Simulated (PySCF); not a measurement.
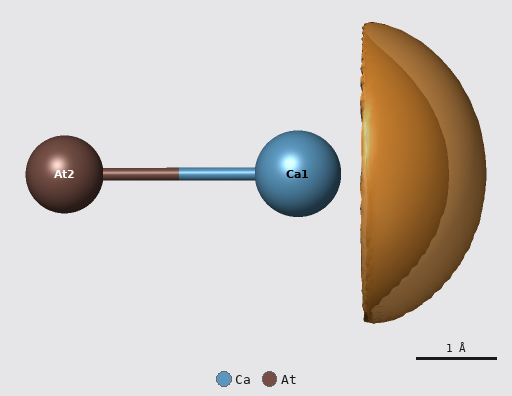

*CaAt (doublet). Isosurface of the ELF at 0.8 (orange), seen from one side. Only the valence region is drawn (cores and ρ < 0.01 e/Å³ removed).*

Core potentials replace the inner electrons of At.

The calculation used PBE0/def2-SVP, non-relativistic Hamiltonian with scalar-relativistic core potentials where named, at a bond length of 2.922 Å (PySCF 2.14.0).

| atom | x (Å) | y (Å) | z (Å) |
| --- | --- | --- | --- |
| Ca | 0.0000 | 0.0000 | -2.4548 |
| At | 0.0000 | 0.0000 | 0.4672 |

Where are the electrons localised?

Answer. The surface consists of one region wrapped around Ca (its valence shell).

Values along some short contacts:
Ca–At (2.92 Å): the ELF peaks at about 0.65 in the valence shell of At, 1.3 Å from its nucleus, and is about 0.55 at the midpoint.
